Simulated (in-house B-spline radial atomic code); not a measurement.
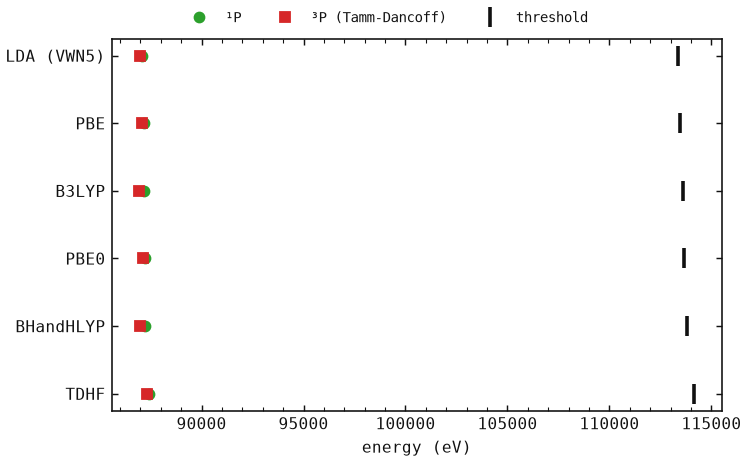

The closed-shell system Fr⁸⁵⁺, 1s2. All runs are linear response, scalar-relativistic (spin-free X2C), without spin-orbit coupling, computed with an in-house B-spline radial code. The plot shows the lowest ¹P (full response) and ³P (Tamm-Dancoff) excitations, 1s→2p, by B3LYP, BHandHLYP, LDA (VWN5), PBE, PBE0 and TDHF, with each method's ionisation threshold.

How far do the methods spread?

Answer. The ¹P energy runs from 87.08 keV (LDA (VWN5)) to 87.41 keV (TDHF), the ³P energy from 86.96 keV (B3LYP) to 87.33 keV (TDHF). The gap between the two (full singlet less Tamm-Dancoff triplet) is smallest for LDA (VWN5) (80.0 eV) and largest for BHandHLYP (235.8 eV). The thresholds spread from 113.4 keV to 114.2 keV.

Time and hardware: 6 timed runs behind this needed 0.1 s of wall time each, on one thread of Intel Xeon 6975P-C (Granite Rapids). The hosts were shared with other jobs, which can slow a run.
